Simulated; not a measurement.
## Single-point calculation, with input and output: Nb$_{2}$N

Nb$_{2}$N (slab, 6 atoms in the cell), computed with DFT PBE+D3(BJ), scalar-relativistic, plane waves, PAW, PAW set soft_1, no spin polarisation.

Figures and captions count atoms from 1; the log counts them from 0 in places.

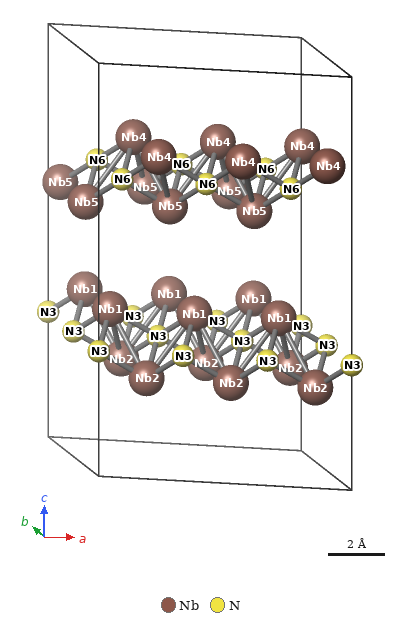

The input geometry (ball-and-stick view of the 3 × 2 repeat of the cell, with the vacuum cut short, seen slightly off an axis; atoms are numbered from 1 in the order of the input).

Input file:
```yaml
crystal:
  lattice:
    - [3.1149508251, 0.0, 0.0]
    - [-1.5574754126, 2.6976265461, 0.0]
    - [0.0, 0.0, 22.0289403215]
  atoms:
    - { symbol: Nb, position: [0.3333333333, 0.6666666667, 0.3070719727] }
    - { symbol: Nb, position: [0.6666666667, 0.3333333333, 0.2042767348] }
    - { symbol: "N", position: [0.0, 0.0, 0.2556743537] }
    - { symbol: Nb, position: [0.7777777778, 0.2222222222, 0.5810057195] }
    - { symbol: Nb, position: [1.1111111111, -0.1111111111, 0.4782104816] }
    - { symbol: "N", position: [0.4444444444, -0.4444444444, 0.5296081006] }
basis:
  ecutwfc: 420
kpoints:
  mp_grid: { grid: [12, 12, 1] }
hamiltonian:
  xc: pbe
  pseudopotentials: { kind: paw, paw: { folder: soft_1 } }
  dispersion: d3bj
scf:
  occupations: { method: gaussian, width: 0.1 }
output:
  forces: true
  eigenvalues: true
  write_density: true
  write_potential: true
  elf: true
  volumetric_format: npy
efield:
  axis: 3
  dipole_correction: true
  ramp_width: 0.04
```

Command:
```bash
dft run input.yaml --threads 1 --pin off --max-ram 3072MiB --backend cpu --events-out ev --progress --plain --runs-dir out
```

Log:
```
Engine: dft, x86_64-unknown-linux-gnu
Pseudopotentials: kind: paw
Pseudopotential: Nb, paw, valence charge 13, recommended cutoff 420 eV (normal), [file]
Pseudopotential: N, paw, valence charge 5, recommended cutoff 420 eV (normal), [file]
Functional definition: PBE
  parameter kappa = 0.804
  parameter beta = 0.06672455060314922
  exchange = pbe_x(kappa = kappa, mu = beta*pi^2/3)
  correlation = pbe_c(beta = beta)
Crystal: 6 atoms, lattice volume = 185.109 Å³
Basis set: ecut = 420 eV, 3577 PW (Γ), exchange–correlation on 48×48×300 points (8 copies of the dense FFT grid, shifted against one another)
Bands: 38, of which v1, the nominal top of the filled ones, is band 31 counted from 1 (30 counted from 0)
Symmetry: 2 space group operations
k-points: 43 of 144 (time reversal used)
Non-local potential: Nb, projectors of the file, l = 0: 3, l = 1: 2, l = 2: 2, l = 3: 1
Non-local potential: N, projectors of the file, l = 0: 2, l = 1: 2, l = 2: 1
PAW form: soft (Blöchl's): semilocal exchange-correlation on the pseudo side does not see the compensation charge
PAW one-centre angular grid: Nb, 590 points (default); XC on 64 Gauss nodes
PAW one-centre angular grid: N, 110 points (default); XC on 64 Gauss nodes
Initial density: superposition of atomic densities (neutral atoms: chi_scale 0, normalization atom)
Initial wavefunctions: pseudopotential atomic-orbital guess
Functional: x = pbe(κ = 0.804, μ = 0.2195149727645171), c = pbe(β = 0.06672455060314922)
SCF iter   1: F=—  HF=-18988.556059 eV  |F-HF|=—  |Δ(HF+E_count)|=         —  Δρ=1.10e-1  dr2=3.85e1  ethr=3.10e-3  p=-0.000 e·Å  D=-4.12e-7 V/Å  ΔV_dip=0.00 eV  dr2_dipole=3.71e-9  V_vac-E_F(+/−)=5.76/5.76 eV  ⟨swp⟩=7.7  Hψ=8157  notcnv=0
efield: sawtooth ramp at fractional position 0.8726 (placed from the atoms, in the widest stretch of the axis that holds none; the zero of the levels goes with the place), width 0.0400; the density the first Hamiltonian is built on has a dipole p = -0.000 e·Å; the dipole correction subtracts the counter field D = -4.12e-7 V/Å, which shifts the + side's vacuum level by +0.00 eV against the − side's; the planar-averaged density in the ramp window peaks in size at 3.8e-6 e/Å³
preconditioner: auto → LDOS  [metal: Δε(μ)=0.012 eV  Ē_g=6.606 eV  σ=0.100 eV  W_gap=0.06  n_scr=14 (ndim 8)  ℏωp=13.9 eV  f_vac=0.436  D(μ)=6.36/eV (n_scr^D=58)  β→1.0]
SCF iter   2: F=—  HF=-18980.038561 eV  |F-HF|=—  |Δ(HF+E_count)|=    8.52e0  Δρ=3.80e-2  dr2=5.49e0  ethr=3.10e-3  p=-0.001 e·Å  D=-9.21e-4 V/Å  ΔV_dip=0.02 eV  dr2_dipole=2.10e-4  V_vac-E_F(+/−)=5.10/5.08 eV  ⟨swp⟩=4.5  Hψ=4660  notcnv=0  defer=48
SCF iter   3: F=—  HF=-18979.991101 eV  |F-HF|=—  |Δ(HF+E_count)|=   4.75e-2  Δρ=1.73e-2  dr2=1.13e0  ethr=3.10e-3  p=0.001 e·Å  D=1.19e-3 V/Å  ΔV_dip=-0.03 eV  dr2_dipole=2.04e-4  V_vac-E_F(+/−)=4.52/4.55 eV  ⟨swp⟩=3.4  Hψ=3429  notcnv=0  defer=49
SCF iter   4: F=—  HF=-18979.813275 eV  |F-HF|=—  |Δ(HF+E_count)|=   1.78e-1  Δρ=3.77e-3  dr2=5.99e-2  ethr=1.82e-3  p=-0.000 e·Å  D=-3.05e-5 V/Å  ΔV_dip=0.00 eV  dr2_dipole=1.80e-7  V_vac-E_F(+/−)=4.58/4.58 eV  ⟨swp⟩=2.3  Hψ=3012  notcnv=0  defer=54
SCF iter   5: F=—  HF=-18979.807602 eV  |F-HF|=—  |Δ(HF+E_count)|=   5.67e-3  Δρ=1.40e-3  dr2=3.52e-3  ethr=9.66e-5  p=0.000 e·Å  D=1.34e-4 V/Å  ΔV_dip=-0.00 eV  dr2_dipole=1.76e-6  V_vac-E_F(+/−)=4.65/4.65 eV  ⟨swp⟩=3.3  Hψ=3303  notcnv=0  defer=54
SCF iter   6: F=—  HF=-18979.808236 eV  |F-HF|=—  |Δ(HF+E_count)|=   6.34e-4  Δρ=2.90e-4  dr2=1.33e-4  ethr=5.68e-6  p=0.000 e·Å  D=2.56e-5 V/Å  ΔV_dip=-0.00 eV  dr2_dipole=1.24e-7  V_vac-E_F(+/−)=4.62/4.62 eV  ⟨swp⟩=2.4  Hψ=2683  notcnv=0  defer=54
SCF iter   7: F=—  HF=-18979.808319 eV  |F-HF|=—  |Δ(HF+E_count)|=   8.32e-5  Δρ=8.12e-5  dr2=3.08e-5  ethr=2.15e-7  p=0.000 e·Å  D=1.14e-5 V/Å  ΔV_dip=-0.00 eV  dr2_dipole=4.34e-8  V_vac-E_F(+/−)=4.62/4.62 eV  ⟨swp⟩=2.2  Hψ=2874  notcnv=0  defer=54
SCF iter   8: F=—  HF=-18979.808190 eV  |F-HF|=—  |Δ(HF+E_count)|=   1.29e-4  Δρ=1.50e-5  dr2=3.92e-7  ethr=4.97e-8  p=-0.000 e·Å  D=-3.16e-6 V/Å  ΔV_dip=0.00 eV  dr2_dipole=1.18e-8  V_vac-E_F(+/−)=4.61/4.61 eV  ⟨swp⟩=3.0  Hψ=2972  notcnv=0  defer=54
SCF iter   9: F=-18979.808190 eV  HF=-18979.808190 eV  |F-HF|=8.02e-9  |Δ(HF+E_count)|=   3.37e-7  Δρ=4.65e-6  dr2=5.13e-8  ethr=1.61e-10  p=0.000 e·Å  D=6.30e-7 V/Å  ΔV_dip=-0.00 eV  dr2_dipole=5.31e-10  V_vac-E_F(+/−)=4.61/4.61 eV  ⟨swp⟩=22.1  Hψ=16395  notcnv=0
SCF 1 converged in 9 iterations: F = -18979.808190 eV  dr2 = 5.13e-8
  greatest PAW one-centre occupation: 0.998 electrons in one spin orbital (limit 2), on the Nb atom at site 3 (counted from 0), in its partial waves of l = 0
```

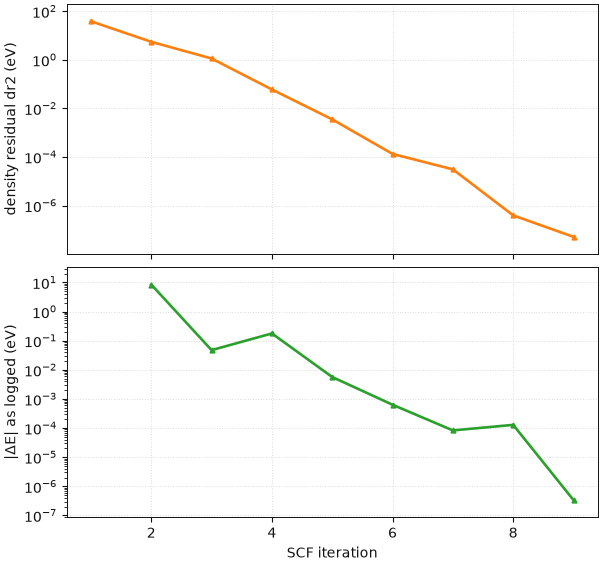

Convergence of the self-consistent field: density residual dr2 and size of the energy change against the SCF iteration. The residual falls at every step.

```
WARN: The output density's exchange-correlation potential varies sharply where the density is thin. Do not read a vacuum level from v_tot or v_xc, or from such a field of the output density. On a cell that repeats whose density bears no net charge and no dipole along the vacuum's axis use v_es (v_loc + v_h of the components); under efield.dipole_correction with no amplitude use v_es + v_field, which holds any external_charges[].barrier, or the levels of the report's work_function block, which leave it out; under a non-zero efield.amplitude the vacuum is tilted and has no level; on a cell that repeats and bears such a dipole with no correction it is tilted too, and efield.dipole_correction with no amplitude gives each side of its ramp a level where efield: is served; in a cell that repeats whose density bears a net charge (total_charge, or a fill off its count) it is curved and has none; of a slab under crystal.periodic whose density bears no net charge use v_es, which has a level on each side, short of where the two are joined; of another it falls or rises all the way out and has none; of a slab beside external_charges read slab_vacuum_level instead, which it has where they leave it neutral. The grid or the basis barely resolves most such structure, and the values can differ between equally converged runs; as a rule a tighter scf.convergence.dr2_threshold does not remove it. Where the density itself ripples (under the LDA too) a higher basis.ecutwfc lessens it. The files hold the spikes' plane waves up to the density's cutoff. Files: v_tot_of_output_density and the like, and their columns of v_z.tsv (output.write_potential); v_xc_of_output_density and the like, and their columns of v_comp_z.tsv (output.write_potential_components). Measured: with its Gaussian average of σ = 0.25 Å subtracted twice, the exchange-correlation potential is over 0.1 eV at 1774 of the grid points where the equally averaged density (valence and model cores) is under 1e-3 e/Å³, and 0.726 eV at the most among them, at an averaged density of 4.3e-7 e/Å³. The input density's (outcome.potential() and, of a run that writes arrays, v_tot and v_xc) is over 0.1 eV, so measured, at 4 points of its own thin density, 0.135 eV at the most. See output.write_potential in the manual, Limitations
SCF converged after 9 iterations
Free energy (F): -18979.808190 eV
Harris-Foulkes:  -18979.808190 eV  (|F-HF|=8.02e-9)
Internal energy: -18979.787984 eV  (E = F + TS)
E sigma→0 (E₀):  -18979.798087 eV
Entropy (-TS):   -0.020206 eV (-3.368 meV/atom)
Fermi energy:    5.735016 eV
Dipole field:    D = 0.000033 V/Å  (p = 0.000034 e·Å, saw-weighted, corrected)
Work function:   Φ+ = 4.6130 eV   Φ− = 4.6137 eV
Levels:          The Fermi level and band energies are counted from a zero that moves with the ramp; work functions are not
--- Per-component energies (eV) ---
  E_band       = -1012.427117
  E_kinetic    = 1748.007473
  E_local      = -41738.593186  (includes V_loc(G=0)·N_el)
  E_nonlocal   = 447.675081
  E_hartree    = 19994.944407
  E_xc         = -779.279297
  E_vxc        = -950.117223  (∫ρ·V_xc dr)
  E_paw        = -12583.785309  (= ΣΔE_a)
  E_vpaw       = -509.280195  (= ΣTr[D̂ρ^β])
  E_aug_tail   = 0.001895  (compensation charges beyond the density's cutoff)
  E_efield     = 0.000000  (sawtooth field / dipole correction)
  E_vefield    = 0.000000  (∫n·V_field dr)
  E_ewald      = 13933.532854
  E_disp       = -2.291903  (pairwise vdW)
  E_smearing   = -0.020206  (= −TS)
  E_closure    = -0.000000  (closes the sum)
  Σ components = -18979.808190   (vs F -18979.808190, Δ=0.00e0)
--- Forces (eV/Å), atoms counted from 1 ---
  atom   1  Nb     0.09290343    -0.05363782     1.31012443
  atom   2  Nb    -0.01752564     0.01011843    -0.22405153
  atom   3  N      0.00539746    -0.00311623     0.13474464
  atom   4  Nb     0.01752630    -0.01011881     0.22412102
  atom   5  Nb    -0.09290453     0.05363846    -1.31019570
  atom   6  N     -0.00539923     0.00311725    -0.13475494
  max |Σ_I F_I| component: 1.21e-5 eV/Å
--- Band table (eV; the first three rows and the last of 43) ---
  k-point 0: bands = ["-49.8727", "-49.8723", "-49.7123", "-49.7119", "-26.5136", "-26.5053", "-25.6048", "-25.6046", "-25.6017", "-25.5992", "-25.5988", "-25.5899", "-25.4813", "-25.4812", "-25.4762", "-25.4759", "-10.7565", "-10.7490", "-2.0596", "-2.0355", "-0.7696", "-0.7694", "-0.7693", "-0.7666", "3.0564", "4.2749", "4.5332", "4.7771", "4.7877", "4.7899", "4.7995", "5.0488", "5.0573", "6.6818", "6.6976", "6.7155", "6.7276", "7.1438"]
  k-point 1: bands = ["-49.8647", "-49.8642", "-49.7091", "-49.7087", "-26.5014", "-26.4934", "-25.6909", "-25.6871", "-25.6204", "-25.6201", "-25.5733", "-25.5669", "-25.5172", "-25.5161", "-25.4796", "-25.4794", "-10.7241", "-10.7176", "-1.9064", "-1.8841", "-0.8950", "-0.8790", "-0.7347", "-0.7341", "3.1861", "4.3050", "4.3285", "4.5059", "4.7020", "4.9115", "4.9212", "5.1077", "5.1184", "6.1004", "6.2561", "6.6346", "6.6535", "7.4172"]
  k-point 2: bands = ["-49.8422", "-49.8418", "-49.7006", "-49.7003", "-26.4710", "-26.4643", "-25.8470", "-25.8436", "-25.6700", "-25.6697", "-25.6299", "-25.6290", "-25.5608", "-25.5541", "-25.4901", "-25.4899", "-10.6487", "-10.6444", "-1.5471", "-1.5244", "-1.1039", "-1.0741", "-0.6538", "-0.6537", "3.3308", "3.6878", "3.8027", "4.5978", "4.6577", "4.9962", "5.1817", "5.2627", "5.2746", "6.0085", "6.2807", "6.7066", "6.7301", "7.3852"]
  k-point 42: bands = ["-49.7341", "-49.7339", "-49.6809", "-49.6808", "-26.5273", "-26.5252", "-26.3495", "-26.3480", "-25.8488", "-25.8480", "-25.8368", "-25.8322", "-25.6564", "-25.6551", "-25.5616", "-25.5610", "-10.5289", "-10.5272", "-1.7213", "-1.7038", "-0.5323", "-0.5256", "-0.2919", "-0.2869", "2.0897", "2.1268", "5.1561", "5.1593", "5.5272", "5.5735", "6.9146", "7.0061", "7.4241", "7.4807", "7.6358", "7.6719", "7.7191", "7.8172"]
```

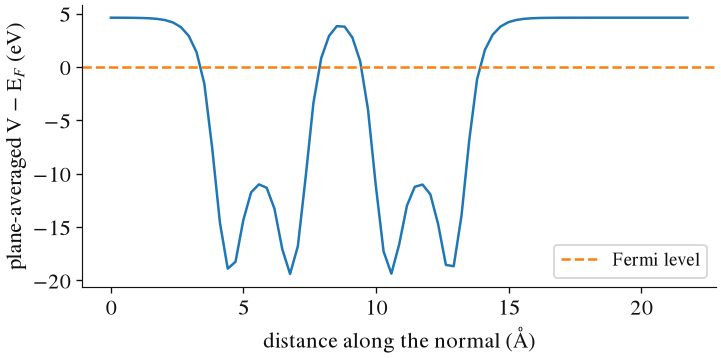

Plane average of the electrostatic potential energy of an electron across the cell, from the Fermi level. The vacuum level lies 4.61 eV above the Fermi level.

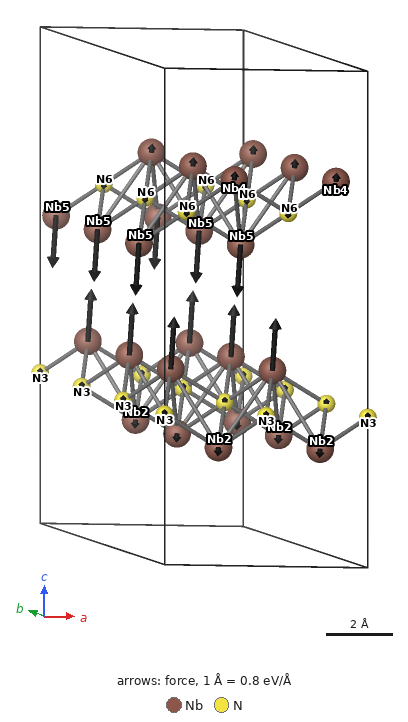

Forces on the atoms as black arrows (ball-and-stick view of the 2 × 3 repeat of the cell, with the vacuum cut short, seen slightly off an axis; atoms are numbered from 1 in the order of the input). The largest act on Nb1, Nb5 (1.31 eV/Å). The geometry is not a stationary point of this energy.

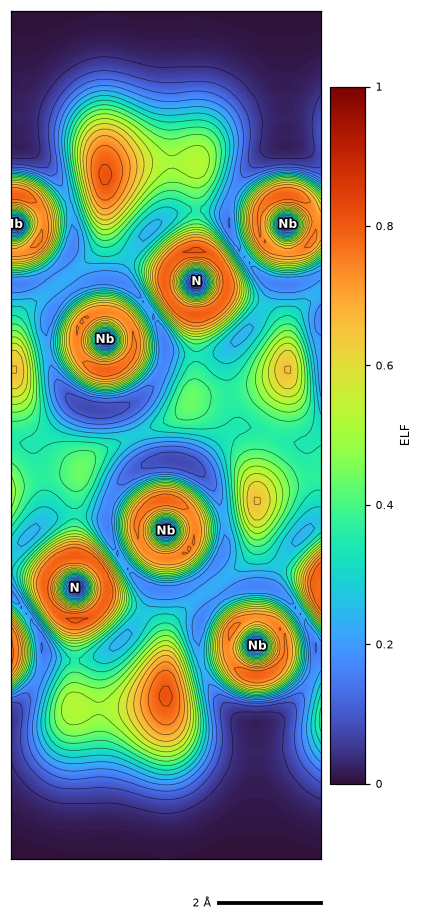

Electron localisation function on the (110) plane of the calculation cell, a cut from vacuum to vacuum. The section cuts through Nb and N sites. Nb–N (2.13 Å): the ELF peaks at about 0.80 in the valence shell of N, 0.6 Å from its nucleus, and drops to about 0.20 between the two atoms (no shared pair; the contact is polar). Nb–Nb (2.89 Å): the ELF is about 0.25 at the midpoint (no localised pair between them). The strong features right at Nb lie inside the PAW spheres (semicore, d or f shells) and say nothing about bonding. In a PAW calculation such maps are meaningful between the atoms, not at the nuclei.

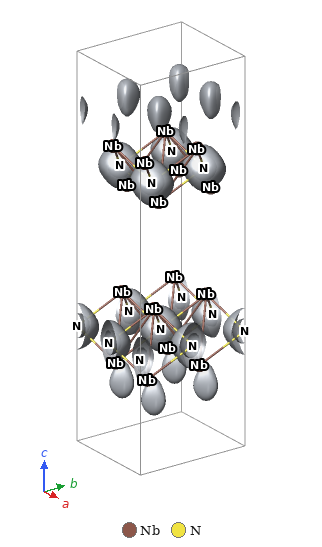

Isosurface of the ELF at 0.7 (grey), seen slightly off an axis. Only the valence region is drawn (cores and ρ < 0.01 e/Å³ removed). Sticks mark near contacts. Counts are for one cell; the picture repeats the cell along the surface. Along the contacts the grid gives the following. Nb–N (2.13 Å): the ELF peaks at about 0.80 in the valence shell of N, 0.6 Å from its nucleus, and drops to about 0.20 between the two atoms (a polar contact without a shared pair, in a metal). Nb–Nb (2.89 Å): the ELF is about 0.25 at the midpoint (no localised pair between them).

Results in brief:

| quantity | value |
| --- | --- |
| outcome | converged |
| electrons treated | 62 |
| free energy | −18979.8082 eV |
| work function, top face | 4.61 eV |
| work function, bottom face | 4.61 eV |
| Fermi energy | 5.735 eV |
| gap on the k-point mesh | none (metallic) |
| work function (upper face) | 4.61 eV |
| largest force (length of the vector) | 1.315 eV/Å |
| hardware | 1 thread of Intel Xeon (Granite Rapids), 32 GiB of memory available, shared host |
| wall time | 18 s |
| peak memory | 0.52 GiB |

Remarks:

The program warns: the exchange-correlation potential is rough where the density is thin.
